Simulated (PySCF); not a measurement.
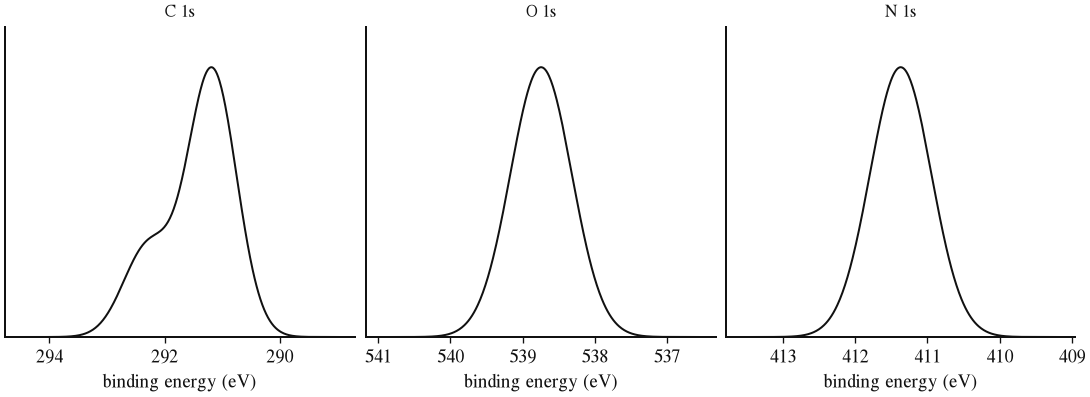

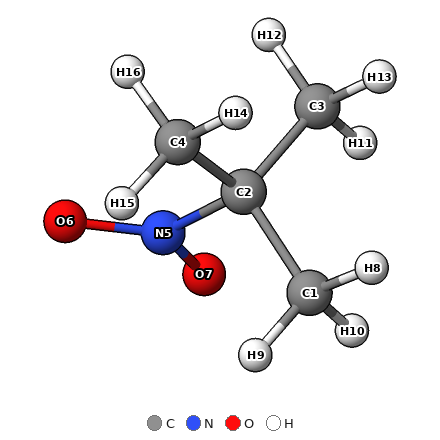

Simulated XPS of C₄H₉NO₂, SMILES CC(C)(C)[N+](=O)[O-]. Vertical core-electron binding energies by ΔSCF (SCAN, pcX-2 on the ionised atom, pcseg-1 elsewhere, spin-free X2C; PySCF, at a PBE0-D3(BJ)/def2-SVP geometry (no frequency check)), gas phase, against the vacuum level. One atom of each kind was ionised; within a panel, areas follow the number of like atoms, each panel is scaled alone, Gaussians of 1.0 eV full width. Only the regions named are shown.

> Assign the components.

| level | atoms | binding energy (eV) |
| --- | --- | --- |
| C 1s | C2 | 292.3 |
| C 1s | C1, C3, C4 | 291.2 |
| O 1s | O6, O7 | 538.7 |
| N 1s | N5 | 411.4 |

> How large is the chemical shift across the C 1s region?

1.1 eV, from C1, C3, C4 at 291.2 eV to C2 at 292.3 eV.

Cost: the PySCF run behind this (16 atoms in its input) took 36 s of wall time on one thread of Intel Xeon 6975P-C, with a peak memory of 0.7 GiB. The host was shared with other jobs, which can slow a run.
